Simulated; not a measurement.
**C: density, localisation and related maps**

The calculation's input:

```
crystal:
  lattice:
    - [7.383, 0.0, 0.0]
    - [3.6915, 6.3938655561, 0.0]
    - [0.0, 0.0, 6.708]
  atoms:
    - { symbol: C, position: [0.0, 0.0, 0.25] }
    - { symbol: C, position: [0.0, 0.3333333333, 0.25] }
    - { symbol: C, position: [0.0, 0.6666666667, 0.25] }
    - { symbol: C, position: [0.3333333333, 0.0, 0.25] }
    - { symbol: C, position: [0.3333333333, 0.3333333333, 0.25] }
    - { symbol: C, position: [0.3333333333, 0.6666666667, 0.25] }
    - { symbol: C, position: [0.6666666667, 0.0, 0.25] }
    - { symbol: C, position: [0.6666666667, 0.3333333333, 0.25] }
    - { symbol: C, position: [0.6666666667, 0.6666666667, 0.25] }
    - { symbol: C, position: [0.1111111111, 0.1111111111, 0.25] }
    - { symbol: C, position: [0.1111111111, 0.4444444444, 0.25] }
    - { symbol: C, position: [0.1111111111, 0.7777777778, 0.25] }
    - { symbol: C, position: [0.4444444444, 0.1111111111, 0.25] }
    - { symbol: C, position: [0.4444444444, 0.4444444444, 0.25] }
    - { symbol: C, position: [0.4444444444, 0.7777777778, 0.25] }
    - { symbol: C, position: [0.7777777778, 0.1111111111, 0.25] }
    - { symbol: C, position: [0.7777777778, 0.4444444444, 0.25] }
    - { symbol: C, position: [0.7777777778, 0.7777777778, 0.25] }
    - { symbol: C, position: [0.0, 0.0, 0.75] }
    - { symbol: C, position: [0.0, 0.3333333333, 0.75] }
    - { symbol: C, position: [0.0, 0.6666666667, 0.75] }
    - { symbol: C, position: [0.3333333333, 0.0, 0.75] }
    - { symbol: C, position: [0.3333333333, 0.3333333333, 0.75] }
    - { symbol: C, position: [0.3333333333, 0.6666666667, 0.75] }
    - { symbol: C, position: [0.6666666667, 0.0, 0.75] }
    - { symbol: C, position: [0.6666666667, 0.3333333333, 0.75] }
    - { symbol: C, position: [0.6666666667, 0.6666666667, 0.75] }
    - { symbol: C, position: [0.2222222222, 0.2222222222, 0.75] }
    - { symbol: C, position: [0.2222222222, 0.5555555556, 0.75] }
    - { symbol: C, position: [0.2222222222, 0.8888888889, 0.75] }
    - { symbol: C, position: [0.5555555556, 0.2222222222, 0.75] }
    - { symbol: C, position: [0.5555555556, 0.5555555556, 0.75] }
    - { symbol: C, position: [0.5555555556, 0.8888888889, 0.75] }
    - { symbol: C, position: [0.8888888889, 0.2222222222, 0.75] }
    - { symbol: C, position: [0.8888888889, 0.5555555556, 0.75] }
    - { symbol: C, position: [0.8888888889, 0.8888888889, 0.75] }
scf:
  occupations: { method: gaussian, width: 0.05 }
output:
  forces: true
  stress: true
  core_levels: { shells: { C: "1s" }, counted_from: fermi_level }
  write_density: true
  write_potential: true
  elf: true
  volumetric_format: npy
hamiltonian:
  xc: r2scan
kpoints:
  mp_grid: { grid: [12, 12, 4] }
```

Run with:

```sh
dft run input.yaml --threads 8 --pin off --max-ram 20480MiB --backend cpu --events-out ev --progress --plain --runs-dir out
```

Space group P6₃/mmc; a generated structure, not necessarily the stable one.

These are results of an electronic-structure code, DFT r2SCAN, scalar-relativistic, plane waves, PAW, not measurements.

Core electrons are frozen (PAW), and the valence fields are smoothed inside the atomic spheres.

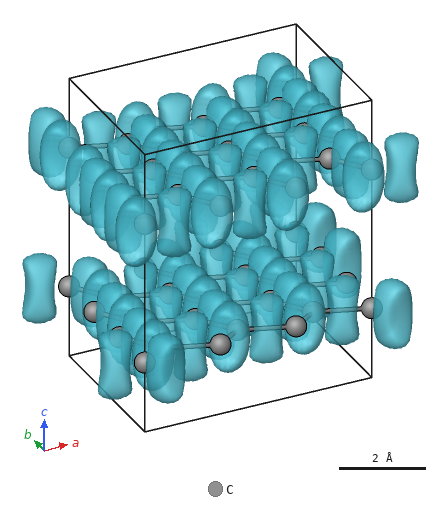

Figure 1. Isosurface of the electron localisation function at 0.7 (cyan), seen slightly off an axis. Core shells and regions of very low density are left out. Sticks mark near contacts.

### Identify the bonds, lone pairs and shells in this picture.

The surface consists of 54 regions between bonded C–C atoms, counted in one cell of 36 atoms. Regions shared between cells count once. Profiles from the grid: C–C (1.42 Å): the ELF peaks at about 0.95 between the atoms.

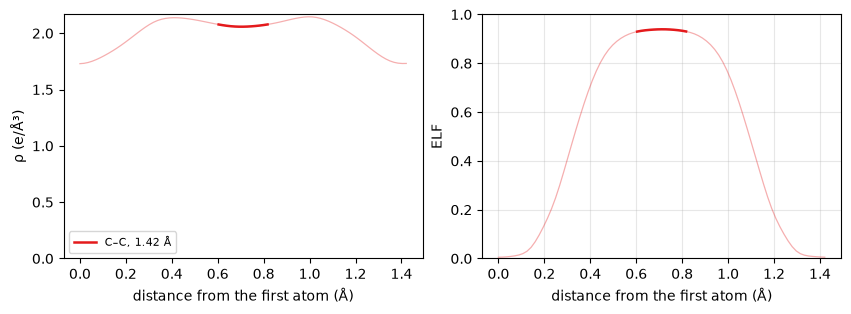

Figure 2. Valence pseudo-density and ELF along straight lines between neighbouring atoms. Thin, pale parts lie inside the atomic spheres.

### What can be read from the curves?

C–C (1.42 Å): ρ is about 2.1 e/Å³ halfway; the ELF peaks at about 0.95 between the atoms.

### Metal or insulator at this level of theory?

It is gapless in this calculation (a metal or semimetal).

Timing: the r2SCAN single point behind this (36 atoms in its input) took 1.9 min (wall time) on 8 threads of Intel Xeon 6975P-C (Granite Rapids), with a peak memory of 3.8 GiB. The host was shared, and the program was a development build.
